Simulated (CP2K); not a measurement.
# Propiolic acid: O 1s absorption

Propiolic acid (C₃H₂O₂) as a free molecule: its O 1s excitations, computed by linear-response time-dependent DFT in CP2K (PBE with 45 % exact exchange, aug-cc-pVDZ basis) at a relaxed geometry; the core level is corrected by the GW2X method. Each line is drawn as a Gaussian of 0.5 eV full width. Dashed lines mark the ionisation thresholds.

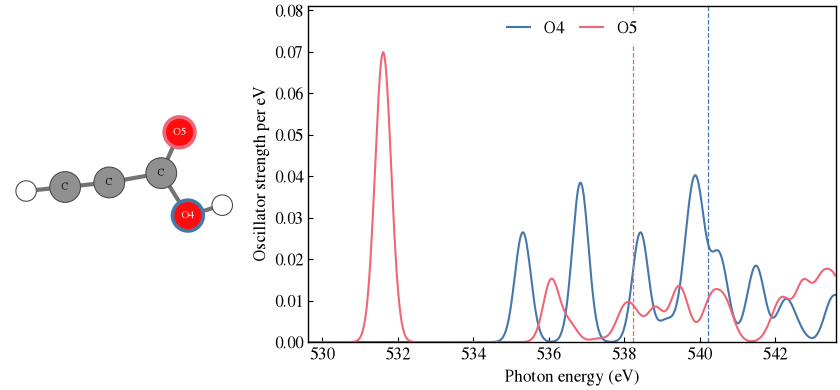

## Read from the plot

1. Which O atom has its first maximum at the lowest photon energy?
2. How far apart are the first maxima of O5 and O4?

## Answers

1. O5 (bonded to C), at 531.6 eV.
2. 3.7 eV.

The level of O4 is the deepest: its ionisation energy, 540.2 eV, exceeds that of O5 by 2.0 eV. Vibrations and relativity are left out; lines and thresholds can be off by up to about 3 eV. Above the threshold the continuum is cut into single lines by the finite basis, so their positions mean little.

Cost of the run (CP2K, core-level spectrum, PBEh(45%), all-electron, C3H2O2, 7 atoms, basis aug-cc-pVDZ): 19 s of wall time on 2 threads of Arm Neoverse V1, shared host.
